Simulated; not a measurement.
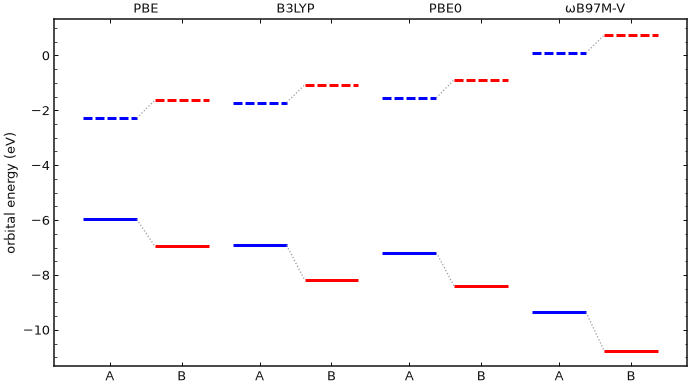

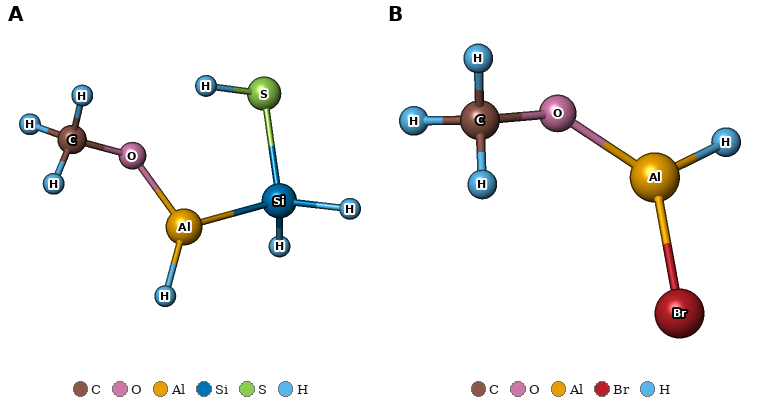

One change: A, CH₇AlOSSi (SMILES C[O][AlH][SiH2]S), becomes B, CH₄AlBrO (SMILES C[O][AlH][Br]). SiH₃S (bound through Si) on Al is replaced by Br. HOMO (solid) and LUMO (dashed) computed in def2-TZVPP at PBE0-D4/def2-TZVP geometries, both minima by their frequencies, gas phase. Empty levels above zero depend strongly on the basis.

**What does the change do to HOMO and LUMO?**

PBE: the HOMO falls by 0.98 eV, the LUMO rises by 0.65 eV, and the separation goes from 3.69 to 5.32 eV. B3LYP: the HOMO falls by 1.26 eV, the LUMO rises by 0.64 eV, and the separation goes from 5.20 to 7.10 eV. PBE0: the HOMO falls by 1.24 eV, the LUMO rises by 0.67 eV, and the separation goes from 5.64 to 7.54 eV. ωB97M-V: the HOMO falls by 1.40 eV, the LUMO rises by 0.64 eV, and the separation goes from 9.46 to 11.49 eV.

**Do the functionals agree on the effect?**

They agree on the direction for both levels; the HOMO shift lies between −1.40 and −0.98 eV and the LUMO shift between 0.64 and 0.67 eV, while the separations themselves differ by up to 6.2 eV between functionals.

Note: one conformer of each flexible molecule.
